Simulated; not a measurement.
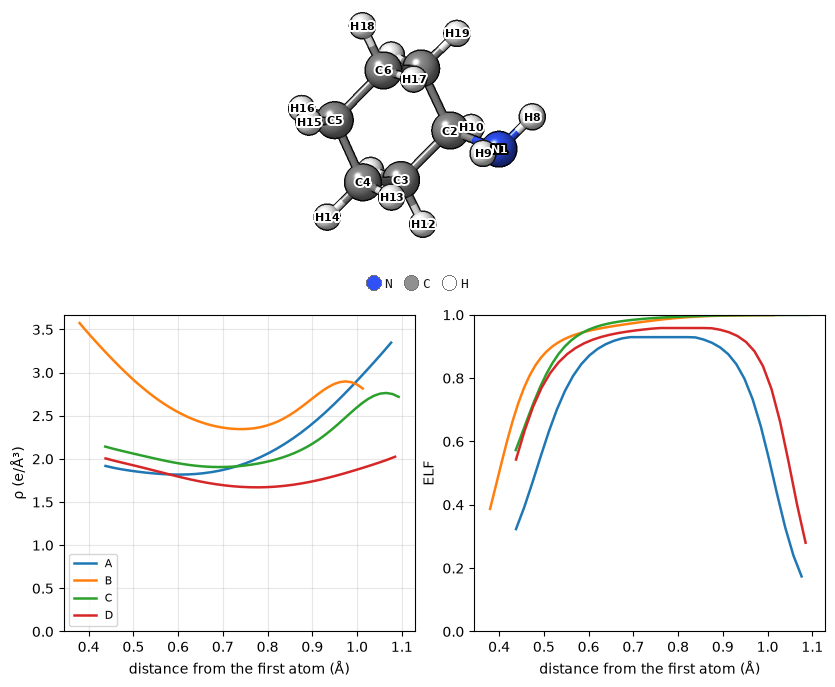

The picture shows: C6H13N (SMILES NC1CCCCC1). Total electron density and electron localisation function along straight lines between neighbouring atoms. The curves leave out the atomic cores. The structure is drawn too.

Geometry: PBE0-D4/def2-TZVP.

These are results of RKS PBE0-D4/def2-TZVPP, not measurements.

```xyz
20

N     1.1210   -0.4382    1.7555
C     1.2468    0.0666    0.3924
C     0.8567   -1.0265   -0.5985
C    -0.6449   -1.2861   -0.6159
C    -1.4243   -0.0071   -0.8922
C    -1.0565    1.0886    0.0995
C     0.4450    1.3415    0.1063
H     1.3895    0.2770    2.4209
H     0.1595   -0.6782    1.9635
H     2.3094    0.2907    0.2467
H     1.1719   -0.7146   -1.6009
H     1.4047   -1.9400   -0.3547
H    -0.9641   -1.7094    0.3447
H    -0.8809   -2.0453   -1.3673
H    -2.5007   -0.2013   -0.8655
H    -1.1943    0.3390   -1.9081
H    -1.3869    0.7952    1.1040
H    -1.5924    2.0129   -0.1351
H     0.7028    2.1094    0.8438
H     0.7460    1.7352   -0.8728
```

### Which curve belongs to which contact (C–C, C–H, C–N and N–H)? The first atom named is at distance zero.

Curve A: C–N (1.46 Å): the density is about 1.9 e/Å³ at the midpoint; the ELF peaks at about 0.95 between the atoms; a shared electron pair. Curve B: N–H (1.01 Å): ρ is about 2.9 e/Å³ halfway; the ELF climbs to about 1 towards the hydrogen, as it does in any bond to H (a covalent bond by its length). Curve C: C–H (1.09 Å): the density is about 2 e/Å³ at the midpoint; the ELF climbs to about 1 towards the hydrogen (a covalent bond by its length). Curve D: C–C (1.52 Å): ρ is about 1.7 e/Å³ halfway; the ELF peaks at about 0.95 between the atoms: a shared electron pair.

Time and hardware: the PBE0-D4/def2-TZVPP single point behind this (20 atoms in its input) took 11 s of wall time on one NVIDIA H100 GPU, with 2 threads of AMD EPYC 7R13. Launch command: `dft run in.yaml --threads 2 --pin off --events-out ev --progress --plain --max-ram 32768MiB --backend cuda --devices 0, --max-vram 18GiB`. The host and GPU were shared, so the time is rough. The program was a development build.
